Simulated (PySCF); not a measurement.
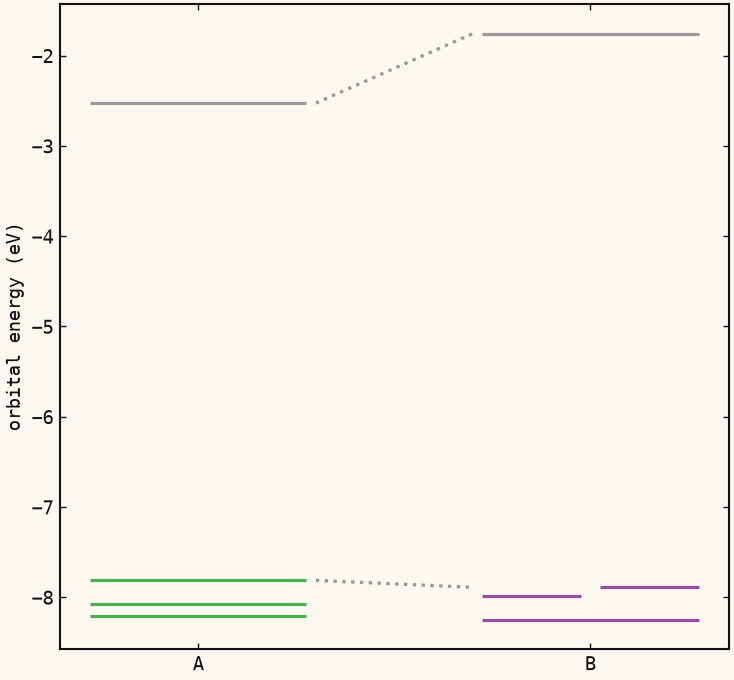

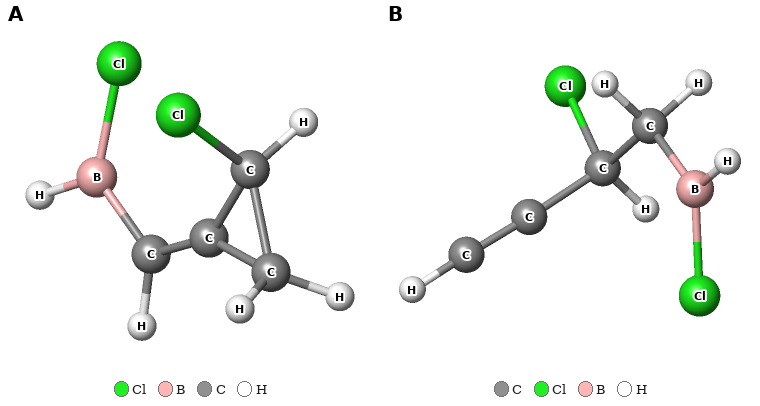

Related molecules: A is C₄H₅BCl₂, SMILES ClB/C=C1/C[C@@H]1Cl; B is C₄H₅BCl₂, SMILES C#C[C@@H](Cl)CBCl. Frontier orbital energies, B3LYP/def2-SVPD in PySCF 2.14.0, at a GFN2-xTB geometry (no frequency check); drawn are at most three filled levels and, in grey, the LUMO with any level within 0.03 eV of it; dotted lines join the HOMOs and the LUMOs.

**What does the change do to the frontier levels?**

From A to B the HOMO falls by 0.08 eV and the LUMO rises by 0.77 eV, so the separation goes from 5.29 to 6.13 eV.

Limits of at least one run: one conformer of a flexible molecule; the tight-binding geometry is rougher than a DFT one and adds to the error.

Timing: of two timed runs behind this (TDDFT B3LYP/def2-SVPD; inputs of 12 atoms), the shorter took 32 s of wall time and the longer 38 s, on one thread of Arm Neoverse V1. The hosts were shared with other jobs.
